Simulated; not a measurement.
# Stretching the linear Cr chain, part 2 of 3

Wanted: energy, moment and open channels of the linear Cr chain from 12 % compression to 30 % stretch.

DFT LDA, plane waves, PAW; relaxation of a chain's period (the session's first sound run).

So far, absolute moment (μB): step 2 (the relaxed wire) 5.05.

### Step 3. At a set period, period over the relaxed period 0.88, k-mesh 1×1×34

This step: DFT LDA, plane waves, PAW; channels and complex bands of a perfect chain.

The period is set to 0.88 times the relaxed one: shorter bonds widen the bands.

The cell differs from the one that the last finished run ended in (c 2.682 → 2.360 Å).

Contents of input.yaml:

```yaml
crystal:
  lattice:
    - [7.5, 0.0, 0.0]
    - [0.0, 7.5, 0.0]
    - [0.0, 0.0, 2.3597920459]
  atoms:
    - { symbol: Cr, position: [0.5, 0.5, 0.0], spin: 4.09 }
magnetization:
  spin_polarized: true
kpoints:
  mp_grid: { grid: [1, 1, 34] }
scf:
  occupations: { method: fermi_dirac, width: 0.05 }
hamiltonian:
  xc: lda
output:
  transmission:
    e_range: [-2, 2]
    de: 0.035
    kmesh: [1, 1]
    reduced_basis: true
    leads: [[0, 0]]
  stress: true
```

Run with:

```bash
$ dft run input.yaml --threads 4 --pin off --max-ram 8192MiB --backend cpu --events-out ev --progress --plain --runs-dir out
```

Numbers of over 12 decimals in the logs are rounded to 6 here.

Output:

```text
[...]
Crystal: 1 atoms, lattice volume = 132.738 Å³
Basis set: ecut = 420 eV, 2583 PW (Γ)
Bands: 14, of which v1, the nominal top of the filled ones, is band 7 counted from 1 (6 counted from 0)
Symmetry: 16 space group operations
[...]
k-points: 18 of 34
[...]
Starting moments: Σ|m| = 4.09 μB on 1 of 1 site
[...]
SCF iter   1: F=—  HF=-3318.454880 eV  |F-HF|=—  |Δ(HF+E_count)|=         —  Δρ=2.23e-2 (↑2.23e-2 ↓1.26e-2)  dr2=4.60e-1  dr2_m=2.70e-1  M=3.810 μB ∫|m|=3.810 μB  β_m=0.30  ethr=3.10e-3  ⟨swp⟩=5.4  Hψ=2597  notcnv=0
[...]
SCF iter  14: F=-3318.254490 eV  HF=-3318.254490 eV  |F-HF|=8.31e-10  |Δ(HF+E_count)|=   2.83e-9  Δρ=7.24e-7 (↑7.24e-7 ↓1.74e-7)  dr2=8.83e-10  dr2_m=1.32e-10  M=4.979 μB ∫|m|=4.979 μB  ethr=1.05e-10  ⟨swp⟩=4.2  Hψ=1925  notcnv=0
SCF 1 converged in 14 iterations: F = -3318.254490 eV  dr2 = 8.83e-10
[...]
transmission: 6 of 36 steps passed
transmission: 9 of 36 steps passed
[...]
transmission: 36 of 36 steps passed
SCF converged after 14 iterations
Magnetization: 4.9787 μB (9.4893 up, 4.5107 down)
Absolute magnetization: 4.9792 μB (∫|ρ↑−ρ↓|, with the PAW one-centre terms)
[...]
Per-site moments (μB) at R_I (Å): [(3.731357, 0.973414)]
Free energy (F): -3318.254490 eV
[...]
Internal energy: -3318.245449 eV  (E = F + TS)
E sigma→0 (E₀):  -3318.249969 eV
Entropy (-TS):   -0.009041 eV (-9.041 meV/atom)
Fermi energy:    -1.679432 eV
[...]
--- Stress (GPa, compression-positive) ---
       -0.179448       0.000000       0.000000
        0.000000      -0.179448       0.000000
        0.000000       0.000000       5.781905
  P = ⅓ Tr σ = 1.8077 GPa (18.077 kbar)
--- Band table (eV; the first three rows and the last of 36) ---
  k-point 0 ↑: bands = [... 3 lower, -45.2055, -6.2901, -4.0668, -3.2988, -3.2880, -1.4297, -1.4297, -0.8082, ... 3 higher]
  k-point 1 ↑: bands = [... 3 lower, -45.2139, -6.2518, -4.0509, -3.2918, -3.2812, -1.5405, -1.5405, -0.6968, ... 3 higher]
  k-point 2 ↑: bands = [... 3 lower, -45.2388, -6.1372, -4.0035, -3.2712, -3.2609, -1.7690, -1.7690, -0.4651, ... 3 higher]
  k-point 17 ↓: bands = [... 3 lower, -41.4339, -1.5268, -1.5268, 1.2034, 1.2083, 1.4112, 2.7775, 6.5700, ... 3 higher]
--- Transmission ---
  basis      : 497 plane waves across, 3 finite elements along
  points     : 1, standing for a mesh of 1 x 1
  filling    : by the input's occupations and mesh, since the crystals that have channels conduct as metals do. If one of these is a semiconductor, that mesh has misplaced its level
  energies   : 115 from -2.000000 to 1.990000 eV about the Fermi level, 0.035000 eV apart; the leads are filled to 0.000000 eV, and channels, transmission and decay are at -0.005000 eV
  crystal 0  : Cr1, at the sites [0, 0], period 2.3598 Å: whole cells are its period
    offset         : up to 0.0000 Å between an atom of the period and one for which it stands
    filled         : 10.6 meV under the level at which it is neutral
    channels       : 3.000000e0 up, 1.000000e0 down
    conductance    : 2.7652e14 S/m² at 300 K; may be off by some 0.0 % by where its bands' edges are placed, 0.1 % from the distance to neutral
```

Run time: 21 s. Hardware: 4 threads of Arm Neoverse V1, shared host; peak memory 0.45 GiB; 71 s of CPU time.

This step gave:

```
energy at zero smearing                                   : -3318.2500 eV
total moment                                              : 4.979 μB
absolute moment                                           : 4.979 μB
channels at the energy nearest the Fermi level, spin up   : 3
channels at the energy nearest the Fermi level, spin down : 1
conductance of the lead as this run defines it            : 2.007 G₀
band gap                                                  : 0 eV
```

The open channels of the lead by energy, zero at the Fermi level:

| energy (eV) | spin up | spin down |
| --- | --- | --- |
| -2.000 | 4 | 1 |
| -1.790 | 4 | 1 |
| -1.615 | 5 | 1 |
| -1.405 | 6 | 1 |
| -1.195 | 6 | 1 |
| -0.985 | 6 | 1 |
| -0.810 | 6 | 1 |
| -0.600 | 4 | 1 |
| -0.390 | 4 | 1 |
| -0.215 | 4 | 1 |
| -0.005 | 3 | 1 |
| 0.205 | 3 | 4 |
| 0.415 | 1 | 4 |
| 0.590 | 1 | 4 |
| 0.800 | 1 | 4 |
| 1.010 | 3 | 4 |
| 1.185 | 3 | 4 |
| 1.395 | 3 | 4 |
| 1.605 | 3 | 5 |
| 1.815 | 3 | 6 |

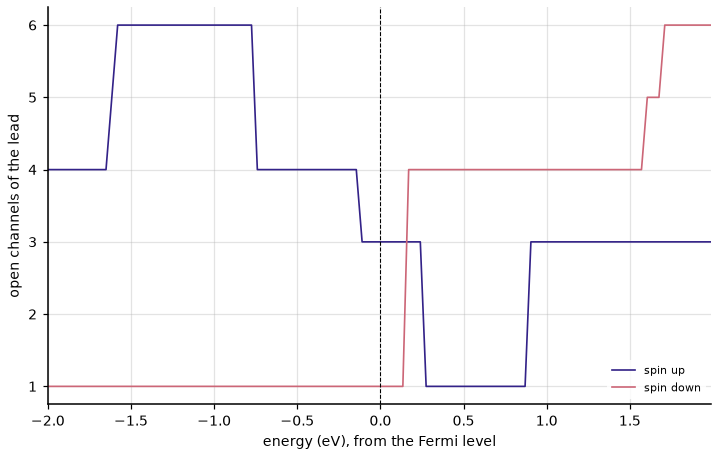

Open channels of the lead against energy.

Site moment by atom:

| atom | site moment (μB) |
| --- | --- |
| Cr1 | 3.73 |

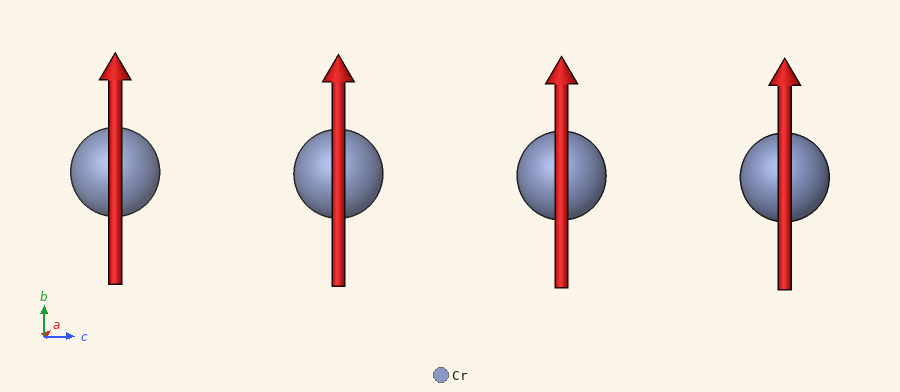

Site moment as arrows, the longest 3.73 μB. Up and down stand for the sign. Arrows give size and sign along the axis of quantisation, drawn up and down the page. 1×1×3 cells are drawn. Some periodic images of atoms are drawn too.

At the computed energy nearest the Fermi level there are 3 spin-up and 1 spin-down channels, and the thermal average gives 2.01 G₀.

### Step 4. At a set period, period over the relaxed period 0.92, k-mesh 1×1×33

The period is set to 0.92 times the relaxed one: shorter bonds widen the bands.

The cell differs from the one that the last finished run ended in (c 2.360 → 2.467 Å).

input.yaml: that of step 3 with these lines changed.

```diff
@@ -4,3 +4,3 @@
     - [0.0, 7.5, 0.0]
-    - [0.0, 0.0, 2.3597920459]
+    - [0.0, 0.0, 2.4670553207]
   atoms:
@@ -10,3 +10,3 @@
 kpoints:
-  mp_grid: { grid: [1, 1, 34] }
+  mp_grid: { grid: [1, 1, 33] }
 scf:
```

Output:

```text
[...]
Crystal: 1 atoms, lattice volume = 138.772 Å³
Basis set: ecut = 420 eV, 2697 PW (Γ)
Bands: 14, of which v1, the nominal top of the filled ones, is band 7 counted from 1 (6 counted from 0)
Symmetry: 16 space group operations
[...]
k-points: 17 of 33
[...]
Starting moments: Σ|m| = 4.09 μB on 1 of 1 site
[...]
--- Transmission ---
  basis      : 497 plane waves across, 4 finite elements along
  points     : 1, standing for a mesh of 1 x 1
[...]
crystal 0  : Cr1, at the sites [0, 0], period 2.4671 Å: whole cells are its period
[...]
filled         : 0.4 meV under the level at which it is neutral
    channels       : 3.000000e0 up, 1.000000e0 down
[...]
[key lines of the parts left out:]
SCF converged after 9 iterations
Magnetization: 5.0135 μB (9.5067 up, 4.4933 down)
Free energy (F): -3318.425683 eV
Fermi energy:    -1.877124 eV
P = ⅓ Tr σ = 0.9567 GPa (9.567 kbar)
```

Run time: 28 s. Hardware: 4 threads; peak memory 0.53 GiB.

At the computed energy nearest the Fermi level there are 3 spin-up and 1 spin-down channels, and the thermal average gives 2.00 G₀.

### Step 5. At a set period, period over the relaxed period 0.96, k-mesh 1×1×32

The period is set to 0.96 times the relaxed one: shorter bonds widen the bands.

The cell differs from the one that the last finished run ended in (c 2.467 → 2.574 Å).

input.yaml: that of step 4 with these lines changed.

```diff
@@ -4,3 +4,3 @@
     - [0.0, 7.5, 0.0]
-    - [0.0, 0.0, 2.4670553207]
+    - [0.0, 0.0, 2.5743185955]
   atoms:
@@ -10,3 +10,3 @@
 kpoints:
-  mp_grid: { grid: [1, 1, 33] }
+  mp_grid: { grid: [1, 1, 32] }
 scf:
```

Output:

```text
[...]
Crystal: 1 atoms, lattice volume = 144.805 Å³
Basis set: ecut = 420 eV, 2849 PW (Γ)
Bands: 14, of which v1, the nominal top of the filled ones, is band 7 counted from 1 (6 counted from 0)
Symmetry: 16 space group operations
[...]
k-points: 17 of 32
[...]
Starting moments: Σ|m| = 4.09 μB on 1 of 1 site
[...]
--- Transmission ---
  basis      : 497 plane waves across, 4 finite elements along
  points     : 1, standing for a mesh of 1 x 1
[...]
crystal 0  : Cr1, at the sites [0, 0], period 2.5743 Å: whole cells are its period
[...]
filled         : 0.8 meV under the level at which it is neutral
    channels       : 3.000000e0 up, 1.000000e0 down
[...]
[key lines of the parts left out:]
SCF converged after 8 iterations
Magnetization: 5.0531 μB (9.5266 up, 4.4734 down)
Free energy (F): -3318.511566 eV
Fermi energy:    -2.052682 eV
P = ⅓ Tr σ = 0.3224 GPa (3.224 kbar)
```

Run time: 27 s. Hardware: 4 threads; peak memory 0.52 GiB; 96 s of CPU time.

At the computed energy nearest the Fermi level there are 3 spin-up and 1 spin-down channels, and the thermal average gives 2.00 G₀.

### Step 6. The chain at a fixed length, period over the relaxed period 1, k-mesh 1×1×30

The period is set to 1.0 times the relaxed one, as the point of reference.

input.yaml: that of step 5 with these lines changed.

```diff
@@ -4,3 +4,3 @@
     - [0.0, 7.5, 0.0]
-    - [0.0, 0.0, 2.5743185955]
+    - [0.0, 0.0, 2.6815818703]
   atoms:
@@ -10,3 +10,3 @@
 kpoints:
-  mp_grid: { grid: [1, 1, 32] }
+  mp_grid: { grid: [1, 1, 30] }
 scf:
```

Output:

```text
[...]
Crystal: 1 atoms, lattice volume = 150.839 Å³
Basis set: ecut = 420 eV, 3009 PW (Γ)
Bands: 14, of which v1, the nominal top of the filled ones, is band 7 counted from 1 (6 counted from 0)
Symmetry: 16 space group operations
[...]
k-points: 16 of 30
[...]
Starting moments: Σ|m| = 4.09 μB on 1 of 1 site
[...]
--- Transmission ---
  basis      : 497 plane waves across, 4 finite elements along
  points     : 1, standing for a mesh of 1 x 1
[...]
crystal 0  : Cr1, at the sites [0, 0], period 2.6816 Å: whole cells are its period
[...]
filled         : 0.2 meV under the level at which it is neutral
    channels       : 3.000000e0 up, 1.000000e0 down
[...]
[key lines of the parts left out:]
SCF converged after 9 iterations
Magnetization: 5.0273 μB (9.5136 up, 4.4864 down)
Free energy (F): -3318.534267 eV
Fermi energy:    -2.208309 eV
P = ⅓ Tr σ = -0.1362 GPa (-1.362 kbar)
```

Wall time 21 s (4 threads); peak memory 0.47 GiB.

The open channels of the lead by energy, zero at the Fermi level:

| energy (eV) | spin up | spin down |
| --- | --- | --- |
| -2.000 | 1 | 0 |
| -1.510 | 3 | 0 |
| -0.985 | 4 | 1 |
| -0.495 | 6 | 1 |
| -0.005 | 3 | 1 |
| 0.485 | 1 | 1 |
| 1.010 | 1 | 1 |
| 1.500 | 1 | 4 |

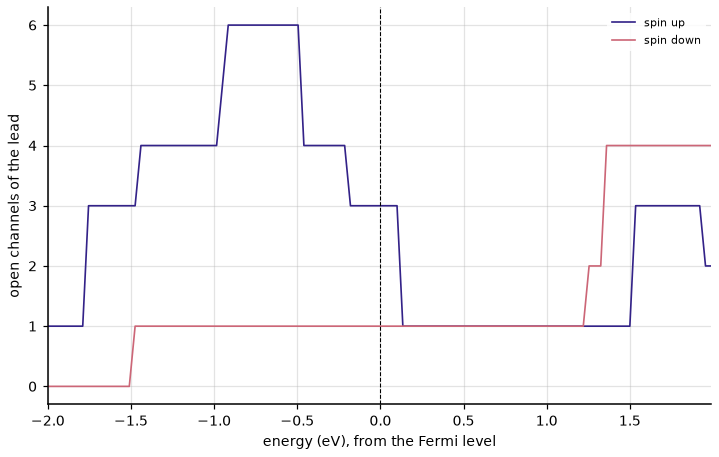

Open channels of the lead, plotted against energy.

At the computed energy nearest the Fermi level there are 3 spin-up and 1 spin-down channels, and the thermal average gives 1.98 G₀.

### Step 7. The chain at a fixed length, period over the relaxed period 1.04, k-mesh 1×1×29

The period is set to 1.04 times the relaxed one: longer bonds narrow the bands.

The cell differs from the one that the last finished run ended in (c 2.682 → 2.789 Å).

input.yaml: that of step 6 with these lines changed.

```diff
@@ -4,3 +4,3 @@
     - [0.0, 7.5, 0.0]
-    - [0.0, 0.0, 2.6815818703]
+    - [0.0, 0.0, 2.7888451451]
   atoms:
@@ -10,3 +10,3 @@
 kpoints:
-  mp_grid: { grid: [1, 1, 30] }
+  mp_grid: { grid: [1, 1, 29] }
 scf:
```

Output:

```text
[...]
Crystal: 1 atoms, lattice volume = 156.873 Å³
Basis set: ecut = 420 eV, 3129 PW (Γ)
Bands: 14, of which v1, the nominal top of the filled ones, is band 7 counted from 1 (6 counted from 0)
Symmetry: 16 space group operations
[...]
k-points: 15 of 29
[...]
Starting moments: Σ|m| = 4.09 μB on 1 of 1 site
[...]
--- Transmission ---
  basis      : 497 plane waves across, 4 finite elements along
  points     : 1, standing for a mesh of 1 x 1
[...]
crystal 0  : Cr1, at the sites [0, 0], period 2.7888 Å: whole cells are its period
[...]
filled         : 3.4 meV over the level at which it is neutral
    channels       : 3.000000e0 up, 1.000000e0 down
[...]
[key lines of the parts left out:]
SCF converged after 8 iterations
Magnetization: 5.0873 μB (9.5437 up, 4.4563 down)
Free energy (F): -3318.518802 eV
Fermi energy:    -2.327164 eV
P = ⅓ Tr σ = -0.4245 GPa (-4.245 kbar)
```

It took 19 s on 4 threads; peak memory 0.46 GiB; 65 s of CPU time.

At the computed energy nearest the Fermi level there are 3 spin-up and 1 spin-down channels, and the thermal average gives 1.94 G₀. The change of length costs 0.016 eV a cell and leaves an absolute moment of 5.09 μB a cell.

Between step 3 and this run (period over the relaxed period 1.04 and k-mesh 1×1×29) the value for the conductance of the lead as this run defines it moves from 2.01 G₀ to 1.94 G₀ (-3 %).

### Step 8. At a set period, period over the relaxed period 1.08, k-mesh 1×1×28

The period is set to 1.08 times the relaxed one: longer bonds narrow the bands.

The cell differs from the one that the last finished run ended in (c 2.789 → 2.896 Å).

input.yaml: that of step 7 with these lines changed.

```diff
@@ -4,3 +4,3 @@
     - [0.0, 7.5, 0.0]
-    - [0.0, 0.0, 2.7888451451]
+    - [0.0, 0.0, 2.8961084199]
   atoms:
@@ -10,3 +10,3 @@
 kpoints:
-  mp_grid: { grid: [1, 1, 29] }
+  mp_grid: { grid: [1, 1, 28] }
 scf:
```

Output:

```text
[...]
Crystal: 1 atoms, lattice volume = 162.906 Å³
Basis set: ecut = 420 eV, 3185 PW (Γ)
Bands: 14, of which v1, the nominal top of the filled ones, is band 7 counted from 1 (6 counted from 0)
Symmetry: 16 space group operations
[...]
k-points: 15 of 28
[...]
Starting moments: Σ|m| = 4.09 μB on 1 of 1 site
[...]
--- Transmission ---
  basis      : 497 plane waves across, 4 finite elements along
  points     : 1, standing for a mesh of 1 x 1
[...]
crystal 0  : Cr1, at the sites [0, 0], period 2.8961 Å: whole cells are its period
[...]
filled         : 7.7 meV under the level at which it is neutral
    channels       : 3.000000e0 up, 1.000000e0 down
[...]
[key lines of the parts left out:]
SCF converged after 8 iterations
Magnetization: 5.0962 μB (9.5481 up, 4.4519 down)
Free energy (F): -3318.472639 eV
Fermi energy:    -2.475843 eV
P = ⅓ Tr σ = -0.6241 GPa (-6.241 kbar)
```

Wall time 15 s (4 threads); peak memory 0.41 GiB; 50 s of CPU time.

At the computed energy nearest the Fermi level there are 3 spin-up and 1 spin-down channels, and the thermal average gives 1.91 G₀. The change of length costs 0.064 eV a cell and leaves an absolute moment of 5.10 μB a cell.

Between step 3 and this run (period over the relaxed period 1.08 and k-mesh 1×1×28) the value for the conductance of the lead as this run defines it moves from 2.01 G₀ to 1.91 G₀ (-5 %).

### Step 9. The chain at a fixed length, period over the relaxed period 1.13, k-mesh 1×1×27

The period is set to 1.13 times the relaxed one: longer bonds narrow the bands.

The cell differs from the one that the last finished run ended in (c 2.896 → 3.030 Å).

input.yaml: that of step 8 with these lines changed.

```diff
@@ -4,3 +4,3 @@
     - [0.0, 7.5, 0.0]
-    - [0.0, 0.0, 2.8961084199]
+    - [0.0, 0.0, 3.0301875134]
   atoms:
@@ -10,3 +10,3 @@
 kpoints:
-  mp_grid: { grid: [1, 1, 28] }
+  mp_grid: { grid: [1, 1, 27] }
 scf:
```

Output:

```text
[...]
Crystal: 1 atoms, lattice volume = 170.448 Å³
Basis set: ecut = 420 eV, 3339 PW (Γ)
Bands: 14, of which v1, the nominal top of the filled ones, is band 7 counted from 1 (6 counted from 0)
Symmetry: 16 space group operations
[...]
k-points: 14 of 27
[...]
Starting moments: Σ|m| = 4.09 μB on 1 of 1 site
[...]
--- Transmission ---
  basis      : 497 plane waves across, 4 finite elements along
  points     : 1, standing for a mesh of 1 x 1
[...]
crystal 0  : Cr1, at the sites [0, 0], period 3.0302 Å: whole cells are its period
[...]
filled         : 13.9 meV over the level at which it is neutral
    channels       : 3.000000e0 up, 1.000000e0 down
[...]
[key lines of the parts left out:]
SCF converged after 9 iterations
Magnetization: 5.1361 μB (9.5681 up, 4.4319 down)
Free energy (F): -3318.392934 eV
Fermi energy:    -2.535464 eV
P = ⅓ Tr σ = -0.7598 GPa (-7.598 kbar)
```

The job ended after 15 s (4 threads; peak memory 0.42 GiB).

At the computed energy nearest the Fermi level there are 3 spin-up and 1 spin-down channels, and the thermal average gives 1.71 G₀. The change of length costs 0.144 eV a cell and leaves an absolute moment of 5.14 μB a cell.

For the conductance of the lead as this run defines it, step 3 gave 2.01 G₀; this run, with period over the relaxed period 1.13 and k-mesh 1×1×27, gives 1.71 G₀ (-15 %).

### Step 10. The chain at a fixed length, period over the relaxed period 1.2, k-mesh 1×1×25

The period is set to 1.2 times the relaxed one: longer bonds narrow the bands.

The cell differs from the one that the last finished run ended in (c 3.030 → 3.218 Å).

input.yaml: that of step 9 with these lines changed.

```diff
@@ -4,3 +4,3 @@
     - [0.0, 7.5, 0.0]
-    - [0.0, 0.0, 3.0301875134]
+    - [0.0, 0.0, 3.2178982444]
   atoms:
@@ -10,3 +10,3 @@
 kpoints:
-  mp_grid: { grid: [1, 1, 27] }
+  mp_grid: { grid: [1, 1, 25] }
 scf:
```

Output:

```text
[...]
Crystal: 1 atoms, lattice volume = 181.007 Å³
Basis set: ecut = 420 eV, 3563 PW (Γ)
Bands: 14, of which v1, the nominal top of the filled ones, is band 7 counted from 1 (6 counted from 0)
Symmetry: 16 space group operations
[...]
k-points: 13 of 25
[...]
Starting moments: Σ|m| = 4.09 μB on 1 of 1 site
[...]
--- Transmission ---
  basis      : 497 plane waves across, 4 finite elements along
  points     : 1, standing for a mesh of 1 x 1
[...]
crystal 0  : Cr1, at the sites [0, 0], period 3.2179 Å: whole cells are its period
[...]
filled         : 13.7 meV over the level at which it is neutral
    channels       : 3.000000e0 up, 1.000000e0 down
[...]
[key lines of the parts left out:]
SCF converged after 8 iterations
Magnetization: 5.2232 μB (9.6116 up, 4.3884 down)
Free energy (F): -3318.261619 eV
Fermi energy:    -2.669120 eV
P = ⅓ Tr σ = -0.8261 GPa (-8.261 kbar)
```

The job ended after 14 s (4 threads; peak memory 0.42 GiB).

At the computed energy nearest the Fermi level there are 3 spin-up and 1 spin-down channels, and the thermal average gives 1.45 G₀. The change of length costs 0.277 eV a cell and leaves an absolute moment of 5.22 μB a cell.

For the conductance of the lead as this run defines it, step 3 gave 2.01 G₀; this run, with period over the relaxed period 1.2 and k-mesh 1×1×25, gives 1.45 G₀ (-28 %).

[end of part 2 of 3]

[Logs are printed without paths, hosts, clocks, repeated set-up lines and the standing remarks that a program may print on its own settings, such as how far it seeks lower states.]

[Hosts, paths, dates, database ids (printed as entryN), source tags and the programs' standing remarks are cut or masked in the printed files.]
